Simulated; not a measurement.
# Single-point calculation of SO3

- system: SO3
- method: PBE/def2-SVP, RKS

The geometry was optimised with B3LYP/def2-SVP.

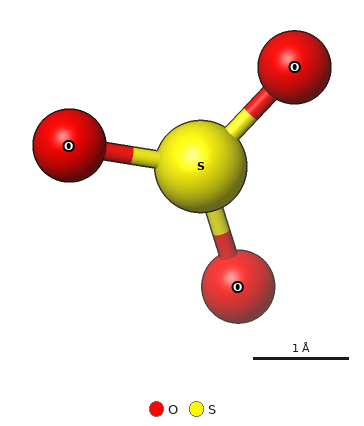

Fig. 1: The structure as given in the input (ball-and-stick view, seen at a tilt).

## Input file
```yaml
basis:
  gaussian: {orbitals: def2-SVP}
crystal:
  periodic: [false, false, false]
  atoms:
    - {symbol: O, position_ang: [-0.522626, -1.745659, 0.548200]}
    - {symbol: S, position_ang: [0.634397, -1.054520, 0.009681]}
    - {symbol: O, position_ang: [1.607840, -0.460691, 0.907546]}
    - {symbol: O, position_ang: [0.818030, -0.957290, -1.426708]}
hamiltonian: {xc: pbe}
```

Machine: 8 threads of Arm Neoverse V2, 24 GiB of memory available, shared host.

Launched with:
```bash
dft run molecule.yaml --threads 8 --pin off --max-ram 17400MiB --events-out events.jsonl --progress --plain --runs-dir runs
```

## The program's output
```
Functional definition: PBE
  name "PBE"
  parameter kappa = 0.804
  parameter beta = 0.06672455060314922
  exchange = pbe_x(kappa = kappa, mu = beta*pi^2/3)
  correlation = pbe_c(beta = beta)
634 factors; their error is unknown
mean field evaluation 1: about -16942.1334 eV, gradient 8.6e1 eV
mean field evaluation 2: about -16898.2835 eV, gradient 1.8e2 eV
mean field evaluation 4: about -16955.1103 eV, gradient 4.7e0 eV
mean field evaluation 8: about -16955.1305 eV, gradient 6.0e-2 eV
mean field -16955.13045618 eV, -623.0895516643 hartree, gradient 1.0e-5 eV, S^2 0.000000; 0 other end points of the search recorded, 0 dependent functions left out
reference -16955.13046827 eV, -623.0895521086 hartree; 20, 20 occupied and 40, 40 virtual orbitals, 634 factors
Total energy: -16955.13046827 eV, -623.0895521086 hartree
```

## Summary

```json
{"quantity": "outcome", "value": "converged"}
{"quantity": "total energy", "value": "−623.089552 hartree"}
{"quantity": "basis functions", "value": "60"}
{"quantity": "SCF solution under orbital rotations", "value": "stable"}
{"quantity": "peak memory", "value": "0.094 GiB"}
```

Timing: the run behind this (4 atoms in its input) took 0.18 s on 8 threads of Arm Neoverse V2. The machine was shared, and the program was a development build.
